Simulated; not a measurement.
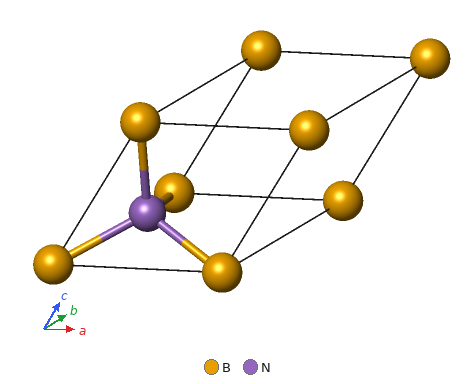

Shown here is a ball-and-stick view of the crystal, taken from a general direction. Thin lines show the simulation cell, with boundary atoms drawn in all their periodic places.

The input file of the run:
```yaml
crystal:
  lattice:
    - [0.0279397916, 1.7966687473, 1.7966687473]
    - [1.7966687473, 0.0279397916, 1.7966687473]
    - [1.7966687473, 1.7966687473, 0.0279397916]
  atoms:
    - { symbol: B, position: [0.0001412061, 0.0001412061, 0.0001412061] }
    - { symbol: "N", position: [0.2498587939, 0.2498587939, 0.2498587939] }
kpoints:
  mp_grid: { grid: [10, 10, 10] }
hamiltonian:
  xc: r2scan
scf:
  occupations: { method: fixed }
dielectric: {}
```
Run as:
```sh
dft run input.yaml --threads 2 --pin off --max-ram 20275MiB --backend cpu --events-out ev --progress --plain --runs-dir out
```

Results below were computed with DFT, r2SCAN, plane waves, PAW; the settings were a basis cut at 500 eV, Brillouin-zone sampling on a 10×10×10 mesh, no spin polarisation.

**Does it come out as a metal, or with a gap?**

An insulator at this level, with a gap of 4.99 eV, indirect; the smallest direct gap is 9.17 eV.

**What is the electronic dielectric constant?**

ε∞ averages 4.4.

The structure comes from a structure type filled with these elements by a generator (whether the compound takes this form wasn't checked). The cell was then strained or its atoms displaced on purpose. It went into a calculation with the program.

Time and hardware: the run behind this (2 atoms in its input) took 13 s (wall time) on 2 threads of AMD EPYC 7R13 (Zen 3), with a peak memory of 0.71 GiB. The host was shared, so the time is rough. The program was a development build.
